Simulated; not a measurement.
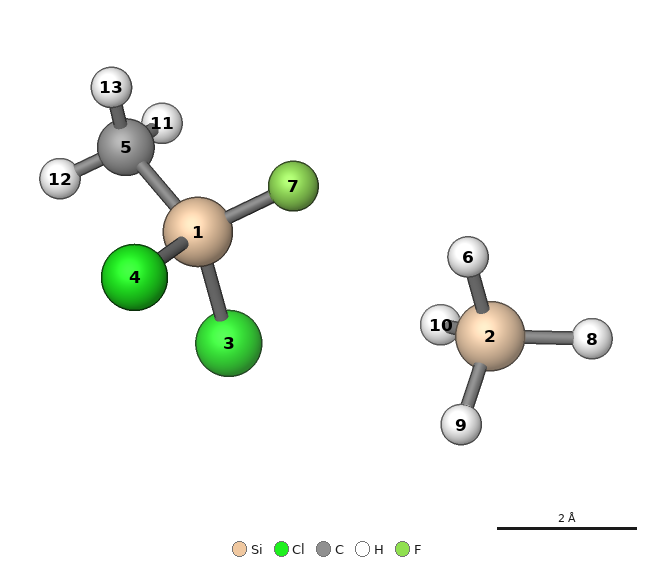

Atoms carry their numbers in the input. The geometry was computed by an optimisation with PBE0-D4/def2-TZVP.

Give the bond lengths.

| bond | length (Å) |
| --- | --- |
| Si1–Cl3 | 2.035 |
| Si1–Cl4 | 2.033 |
| Si1–C5 | 1.836 |
| Si1–F7 | 1.585 |
| Si2–H6 | 1.484 |
| Si2–H8 | 1.486 |
| Si2–H9 | 1.484 |
| Si2–H10 | 1.485 |
| C5–H11 | 1.092 |
| C5–H12 | 1.091 |
| C5–H13 | 1.092 |

The PBE0-D4/def2-TZVP run behind this (13 atoms in its input) needed 29 s (wall time) on one NVIDIA H100 GPU, with 4 threads of AMD EPYC 7R13. The host and GPU were shared, and the program was a development build.
